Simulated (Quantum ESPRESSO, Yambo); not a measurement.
# Quasiparticle gap of Te2W (2H monolayer) in Yambo, part 3 of 3

Aim: the G0W0 gap of Te2W (2H monolayer) on PBE, step by step.

Quantum ESPRESSO 7.5 and Yambo 5.3.0; PBE and many-body steps on it, plane waves. Known limits of the many-body steps: not at the basis limit; no spin-orbit coupling.

So far. Step 3 (Bands along the symmetry lines): The gap is 1.052 eV, as in the run before at this level. Step 4 (Empty states on the mesh, 6×6×1 mesh, 118 bands): On this mesh the gap is 1.052 eV.

## (6) Screening and self-energy, 6×6×1 mesh, 118 bands, screening to 108.8 eV

G0W0 replaces the xc potential by the self-energy, built once from these orbitals. Only a window of levels is corrected, while the sums run over the empty bands that the input names.

This step: G0W0 on PBE, plane waves, norm-conserving pseudopotentials.

Input file gw1.in:

```
HF_and_locXC
gw0
dyson
ppa
em1d
rim_cut
rim_w
RandQpts= 3000000
RandGvec= 100 RL
CUTGeo= "slab z"
RandGvecW= 9 RL
EXXRLvcs= 88 Ry
VXCRLvcs= 352 Ry
Chimod= "HARTREE"
% BndsRnXp
 1 | 118 |
%
NGsBlkXp= 8 Ry
% LongDrXp
 1 | 1 | 0 |
%
% GbndRnge
 1 | 118 |
%
DysSolver= "n"
ExtendOut
PPAPntXp= 27.21138 eV
% QPkrange
 1 | 7 | 26 | 35 |
%
```

Command:

```
$ OMP_NUM_THREADS=1 mpirun -n 4 yambo -F gw1.in -J gw1 -C gw1 > gw1.log
```

Output:

```text
 Yambo, version 5.3.0

 [02] CORE Variables Setup
 =========================

  [... cell, symmetries and grids as in the set-up ...]

  [02.05] Energies & Occupations
  ==============================

  [X] === General ===
  [X] Electronic Temperature                        :  0.000000  0.000000 [eV K]
  [X] Bosonic    Temperature                        :  0.000000  0.000000 [eV K]
  [X] Finite Temperature mode                       : no
  [X] El. density                                   :  0.33169E+24 [cm-3]
  [X] Fermi Level                                   :  2.903854 [eV]

  [X] === Gaps and Widths ===
  [X] Conduction Band Min                           :  1.051632 [eV]
  [X] Valence Band Max                              :  0.000000 [eV]
  [X] Filled Bands                                  :  31
  [X] Empty Bands                                   :   32  118
  [X] Direct Gap                                    :  1.051632 [eV]
  [X] Direct Gap localized at k                     :   7
  [X] Indirect Gap                                  :  1.051632 [eV]
  [X] Indirect Gap between kpts                     :   7   7
  [X] Last valence band width                       :  0.859828 [eV]
  [X] 1st conduction band width                     :  1.956923 [eV]

 [03] Transferred momenta grid and indexing
 ==========================================

 IBZ Q-points                                      :   7
 BZ  Q-points                                      :   36

 K/Q-points units:
 rlu = crystal or reduced units; cc = cartesian coordinates; iku = interal k-units

 Q [1]          [rlu]:  0.000000  0.000000  0.000000
 Q [2]          [rlu]: -0.18143E-16  0.16667       0.0000
 Q [3]          [rlu]: -0.36286E-16  0.33333       0.0000
 Q [4]          [rlu]:  0.54429E-16 -0.50000       0.0000
 Q [5]          [rlu]:  0.166667  0.166667  0.000000
 Q [6]          [rlu]:  0.166667  0.333333  0.000000
 Q [7]          [rlu]:  0.333333  0.333333  0.000000

 [04] Coloumb potential Random Integration (RIM)
 ===============================================

 Performing RIM of v_slab

  [04.01] RIM initialization
  ==========================

  * Diagonal components only detected *

  8 x (sBL volume)        :  0.043699 [a.u.]
  sBZ random points       :  3000000
  Points outside the sBZ  :  24001124
  RL volume               :  0.196647 [a.u.]
  Integrated volume       :  0.196638 [a.u.]

  [04.02] RIM integrals
  =====================

  Gamma point sphere radius             :  0.042166 [a.u.]
  Points outside the sphere             :  2398760
  [Int_sBZ(q=0) 1/q^2]*(Vol_sBZ)^(-1/3) =:  7.597064
                                 should be <:  7.795600

  Summary of Coulomb integrals for non-metallic bands |Q|[au] RIM/Bare

  Q [1] 0.100000E-4 0.974532 * Q [2] 0.179581 1.053537
  Q [5] 0.311044 1.038070 * Q [3] 0.359163 1.031120
  Q [6] 0.475128 1.019383 * Q [4] 0.538744 1.015635
  Q [7] 0.622088 1.011488
  Non-periodic chartesian directions : none
  Optical renormalization            :  32.12534 [au]
  Polarizability dimension           : length

 [05] Coloumb potential CutOffslab
 =================================

 Cut directionsZ
 Slab Cutoff:Z
 Symmetry test passed : yes

 [06] Dipoles
 ============

  [06.01] Setup: observables and procedures
  =========================================

  [WARNING] [x,Vnl] slows the Dipoles computation. To neglect it rename the ns.kb_pp file

 [07] Dynamic Dielectric Matrix (PPA)
 ====================================

 [WR./gw1//ndb.pp]---------------------------------------------------------------
  Brillouin Zone Q/K grids (IBZ/BZ)                :    7   36    7   36
  RL vectors                                       :  21101 [WF]
  Coulomb cutoff potential                         : slab z
  Electronic Temperature                           :  0.000000 [K]
  Bosonic    Temperature                           :  0.000000 [K]
  PPA    diel. fun.  energies                      : Perdew, Burke & Ernzerhof(X)+Perdew, Burke & Ernzerhof(C)
  wavefunctions                                    : Perdew, Burke & Ernzerhof(X)+Perdew, Burke & Ernzerhof(C)
  Global Gauge                                     : length
  X matrix size                                    :   443
  X band range                                     :    1  118
  X e/h energy range                               : -1.000000 -1.000000 [eV]
  X Time ordering                                  : R
  X Hxc Kernel                                     : HARTREE
  X Drude frequency                                :  0.000000  0.000000
  X poles                                          :  100.0000 [o/o]
  RL vectors in the sum                            :  21101
  [r,Vnl] included                                 : yes
  Field direction                                  :  0.707107E-5  0.707107E-5   0.00000
  BZ energy Double Grid                            : no
  BZ energy DbGd points                            : 0
  BZ Q point size factor                           : -1.000000
  X Optical Averaged directions                    : none

 [08] Local Exchange-Correlation + Non-Local Fock
 ================================================

 [VXC] Plane waves :  140513
 [EXS] Plane waves :  17501

 QP @ state[ 1 ] K range:   1   7
 QP @ state[ 1 ] b range:   26   35

 [xc] Functional : Perdew, Burke & Ernzerhof(X)+Perdew, Burke & Ernzerhof(C)
 [xc] LIBXC used to calculate xc functional
  PP Number of Atomic Species                      :  2
  NLCC RL compoments                               :  140513
  PP Number of Atomic Species                      :  2
  NLCC RL compoments                               :  140513

 [xc] E_xc :  -48.53673 [Ha]
      E_xc :  -97.07347 [Ry]

  Local XC kind (lXC) : Perdew, Burke & Ernzerhof(X)+Perdew, Burke & Ernzerhof(C)
  Non-Local XC kind (nlXC) : Hartree-Fock

  Corrections @ K [1] :  [eV]
 <26|nlXC|26> = -14.06875 -0.14087E-17 <26|lXC|26> = -11.56046  0.000000
 <27|nlXC|27> = -16.53997  0.30640E-17 <27|lXC|27> = -14.81148  0.000000
 <28|nlXC|28> = -16.53997  0.24865E-16 <28|lXC|28> = -14.81147  0.000000
 <29|nlXC|29> = -16.56206 -0.54384E-17 <29|lXC|29> = -15.69477  0.000000
 <30|nlXC|30> = -16.56206 -0.41879E-17 <30|lXC|30> = -15.69477  0.000000
 <31|nlXC|31> = -14.81687 -0.84864E-17 <31|lXC|31> = -14.15362  0.000000
 <32|nlXC|32> = -10.57775 -0.55114E-17 <32|lXC|32> = -14.71678 -0.18882E-15
 <33|nlXC|33> = -10.57775  0.27812E-17 <33|lXC|33> = -14.71678  0.94408E-16
 <34|nlXC|34> = -10.65564 -0.47554E-18 <34|lXC|34> = -15.01868  0.75527E-15
 <35|nlXC|35> = -10.65565  0.42634E-19 <35|lXC|35> = -15.01868  0.18882E-15

  Corrections @ K [2] :  [eV]
[...]
Corrections @ K [3] :  [eV]
[...]
Corrections @ K [4] :  [eV]
[...]
Corrections @ K [5] :  [eV]
[...]
Corrections @ K [6] :  [eV]
[...]
Corrections @ K [7] :  [eV]
[...]
<31|nlXC|31> = -14.70543  0.87356E-17 <31|lXC|31> = -14.67975 -0.11801E-16
 <32|nlXC|32> = -11.44406  0.40375E-18 <32|lXC|32> = -15.56507  0.000000
 <33|nlXC|33> = -9.681085  0.15585E-17 <33|lXC|33> = -13.95714  0.70806E-16
 <34|nlXC|34> = -10.79197  0.76561E-18 <34|lXC|34> = -15.89141  0.14161E-15
 <35|nlXC|35> = -6.296947 -0.46164E-18 <35|lXC|35> = -10.89088 -0.94408E-16

  [08.01] Hartree-Fock occupations report
  =======================================

  [Hartree-Fock] === General ===
  [Hartree-Fock] Electronic Temperature             :  0.000000  0.000000 [eV K]
  [Hartree-Fock] Bosonic    Temperature             :  0.000000  0.000000 [eV K]
  [Hartree-Fock] Finite Temperature mode            : no
  [Hartree-Fock] El. density                        :  0.33169E+24 [cm-3]
  [Hartree-Fock] Fermi Level                        :  2.903854 [eV]

  [Hartree-Fock] === Gaps and Widths ===
  [Hartree-Fock] Conduction Band Min                :  5.170993 [eV]
  [Hartree-Fock] Valence Band Max                   : -0.025679 [eV]
  [Hartree-Fock] Filled Bands                       :  31
  [Hartree-Fock] Empty Bands                        :   32  118
  [Hartree-Fock] Direct Gap                         :  5.198323 [eV]
  [Hartree-Fock] Direct Gap localized at k          :   7
  [Hartree-Fock] Indirect Gap                       :  5.196672 [eV]
  [Hartree-Fock] Indirect Gap between kpts          :   7   5
  [Hartree-Fock] Last valence band width            :  2.191998 [eV]
  [Hartree-Fock] 1st conduction band width          :  1.976589 [eV]

 [09] Dyson equation: Newton solver
 ==================================

  [09.01] RIM-W interpolation
  ===========================

  [WARNING] RIM-W works only for 2D semiconductors with slab cutoff
  Found compatible q grid: 2D
  q_min[ 1 ]:  0.16667      0.21503E-11   0.0000     [rlu]
   0.166667  0.083333  0.000000 [iku]
  q_min[ 2 ]:  0.18143E-16  0.16667       0.0000     [rlu]
   0.18143E-16  0.16667       0.0000     [iku]
  G-vectors :   9
  G-vectors loaded:   63
  Number of interpolated frequencies:  2

  Evaluating coefficients q = 0
  Evaluating coefficients q = 0

  [09.02] RIM-W integrals
  =======================

  8 x (sBL volume)        :  0.043699 [a.u.]
  sBZ random points       :  3000000
  Points outside the sBZ  :  24001124
  RL volume               :  0.196647 [a.u.]
  Integrated volume       :  0.196638 [a.u.]

  [09.03] RIM integrals
  =====================

  Comparison between head Wc = W - v averages: < Wc > [au] RIM-W/RIM

   < -Wc [Q = 1] > 0.427212E-1 0.847854E-4 * < -Wc [Q = 2] > 0.005412 0.005229
   < -Wc [Q = 3] > 0.967052E-3 0.948882E-3 * < -Wc [Q = 4] > 0.330525E-3 0.327166E-3
   < -Wc [Q = 5] > 0.001403 0.001370 * < -Wc [Q = 6] > 0.464828E-3 0.459749E-3
   < -Wc [Q = 7] > 0.223723E-3 0.222248E-3

  Comparison between head Wc = W - v averages: < Wc > [au] RIM-W/RIM

   < -Wc [G = 1,G`=0] > 0.427212E-1 0.847854E-4 * < -Wc [G = 2,G`=0] >-0.002461 0.000000
   < -Wc [G = 3,G`=0] >-0.002461 0.000000 * < -Wc [G = 4,G`=0] >-0.346622E-4  0.00000
   < -Wc [G = 5,G`=0] >-0.346622E-4  0.00000 * < -Wc [G = 6,G`=0] > 0.174971E-3  0.00000
   < -Wc [G = 7,G`=0] > 0.174971E-3  0.00000 * < -Wc [G = 8,G`=0] >-0.176308E-4  0.00000
   < -Wc [G = 9,G`=0] >-0.176308E-4  0.00000

 [10] G0W0 (W PPA)
 =================

 [  GW  ] Bands range     :    1  118
 [GW/PPA] G damping       :  0.100000 [eV]

 QP @ state[ 1 ] K range:   1   7
 QP @ state[ 1 ] b range:   26   35

  Sc/G bands                                       :    1  118
  Sc/G damping                                     :  0.100000 ev
  Sc bands terminator                              : no
  Sx RL components                                 :  17501

  QP @ state[ 1 ] K range                          :   1   7
  QP @ state[ 1 ] b range                          :   26   35
  GF energies kind                                 : Perdew, Burke & Ernzerhof(X)+Perdew, Burke & Ernzerhof(C)
  GF WF`s kind                                     : Perdew, Burke & Ernzerhof(X)+Perdew, Burke & Ernzerhof(C)
  Xs energies kind                                 : Perdew, Burke & Ernzerhof(X)+Perdew, Burke & Ernzerhof(C)
  Xs WF`s kind                                     : Perdew, Burke & Ernzerhof(X)+Perdew, Burke & Ernzerhof(C)

 [14] Game Over & Game summary
```

This step gave:

| Quantity | Value |
| --- | --- |
| G0W0 gap on the mesh | 1.760 eV |
| starting gap on the mesh | 1.052 eV |
| k of the valence top | 0.3333, 0.3333, 0 |
| k of the conduction bottom | 0.3333, 0.3333, 0 |
| least direct G0W0 gap on the computed points | 1.760 eV |
| Z at the valence top | 0.7327 |
| Z at the conduction bottom | 0.7273 |

The gap on the mesh goes from 1.05 eV to 1.76 eV, a correction of +0.71 eV.

Limits: finite bands, cutoff and mesh; no spin-orbit coupling. v1 is the top filled band, c1 the lowest empty one. Levels before and after the correction, in eV, zero at the valence-band top of each column:

```
           conduction bottom  valence top
Kohn-Sham               1.05         0.00
     G0W0               1.76         0.00
```

```csv
,level,energy (eV)
Kohn-Sham,(0.333 0.333 0) v4,-3.196
Kohn-Sham,(0.333 0.333 0) v3,-3.173
Kohn-Sham,(0.333 0.333 0) v2,-1.894
Kohn-Sham,(0.333 0.333 0) v1,0.000
Kohn-Sham,(0.333 0.333 0) c1,1.052
Kohn-Sham,(0.333 0.333 0) c2,2.068
Kohn-Sham,(0.333 0.333 0) c3,2.794
Kohn-Sham,(0.333 0.333 0) c4,4.199
G0W0,(0.333 0.333 0) v4,-3.730
G0W0,(0.333 0.333 0) v3,-3.836
G0W0,(0.333 0.333 0) v2,-2.302
G0W0,(0.333 0.333 0) v1,0.000
G0W0,(0.333 0.333 0) c1,1.760
G0W0,(0.333 0.333 0) c2,2.681
G0W0,(0.333 0.333 0) c3,3.601
G0W0,(0.333 0.333 0) c4,4.555
```

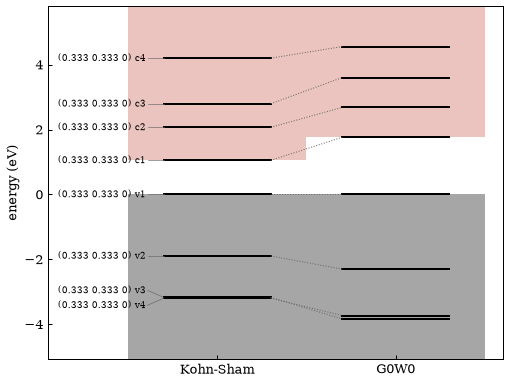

Levels before and after the correction. Shaded: valence and conduction bands.

## (7) Where the time went

Times are wall times on the hardware named with each run, good to a factor of about two.

| step | time | memory (GiB) |
| --- | --- | --- |
| ground state | 88 s | 0.9 |
| bands along the symmetry lines | 25 s | 0.64 |
| empty states on the mesh | 64 s | 1.1 |

## (8) Results

```
PBE gap              : 1.05 eV, direct
G0W0 gap on the mesh : 1.76 eV
GW settings          : 6×6×1 mesh, 118 bands, screening to 108.8 eV, Godby-Needs plasmon pole
known limits         : not at the basis limit; no spin-orbit coupling
```

**Reading.** G0W0 moves the gap on the mesh from 1.05 eV to 1.76 eV (+0.71 eV), with Z of 0.73 and 0.73 at the edges. The dearest step here is «screening and self-energy». Bands and cutoff are finite, so the gap is not at the basis limit. The miss can reach some tenths of an eV and take either sign; the mesh is an error of its own. The many-body steps are scalar-relativistic: spin-orbit coupling is not in them.

[Paths, hosts, dates, memory and timing lines, banners, echoed tables and standing remarks are left out of the program output.]

[Logs are printed without paths, hosts, clocks, repeated set-up lines and the standing remarks that a program may print on its own settings, such as how far it seeks lower states.]

[Runs of the session that timed out or met a known fault of the program may be left out.]

[Hosts, paths, dates, database ids (printed as entryN), source tags and the programs' standing remarks are cut or masked in the printed files.]
